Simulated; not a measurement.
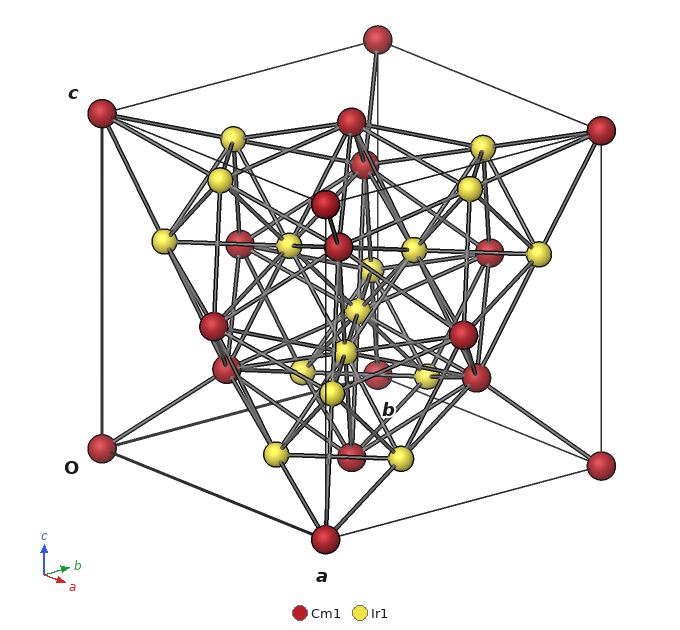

One unit cell; atoms that symmetry makes equivalent share a colour (atoms on faces, edges and corners are repeated). Crystal: CmIr2, the input geometry of an electronic-structure calculation (not necessarily at equilibrium). Symmetry computed with spglib at a tolerance of 0.002 Å; standard conventional cell.

a = 7.757 Å, b = 7.757 Å, c = 7.757 Å, α = 90.00°, β = 90.00°, γ = 90.00°; space group Fd-3m (No. 227, origin choice 1).

One atom of each site: Cm1 (1/4, 1/4, 1/4); Ir1 (1/8, 5/8, 1/8).

### Give the multiplicity, Wyckoff letter and site symmetry of each site.

```tsv
site	Wyckoff	symmetry
Cm1	8a	-43m
Ir1	16d	.-3m
```

### How many free positional parameters does the structure have?

0: Cm1 0, Ir1 0.

Timing: a run of the PBE single point behind this (6 atoms in its input) took 11 s (wall time) on 4 threads of Arm Neoverse V2, with a peak memory of 0.76 GiB. The host was shared, so the time is rough. The program was a development build.
